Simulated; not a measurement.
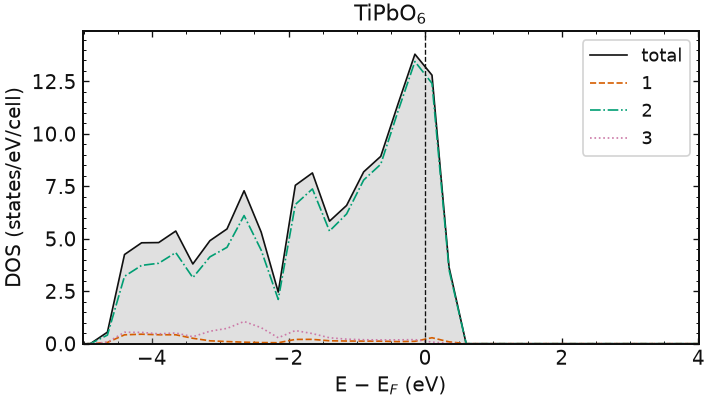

Density of states. Energies are counted from the Fermi level. The partial curves are projected on Löwdin-orthogonalised atomic shells.

The material is TiPbO₆, space group R-3, 8 atoms in the cell.

Method: DFT with r2SCAN, PAW plane waves, no spin polarisation, 5×5×5 k mesh, 500 eV cutoff.

**The numbered curves are projections. Which is which? The candidates: O, Pb, Ti.**

1 is Pb; 2 is O; 3 is Ti.

**What is the density of states at the Fermi level?**

It is a metal. The density of states at the Fermi level isn't well fixed here: it changes fast, and within 0.3 eV it runs from 5.5 to 14 per eV and cell.

This magnetic state lies 123 meV an atom above the lowest one found. The structure was built from a prototype or by substitution, so it need not be a known phase. The atoms aren't at rest in this cell (largest force 1.5 eV/Å), so the relaxed material can differ. The cell is at 21 GPa in this functional. Spin-orbit coupling is left out, which matters for Pb.

The run behind this (8 atoms in its input) took 77 s of wall time on one thread (processor not recorded). The program was a development build.
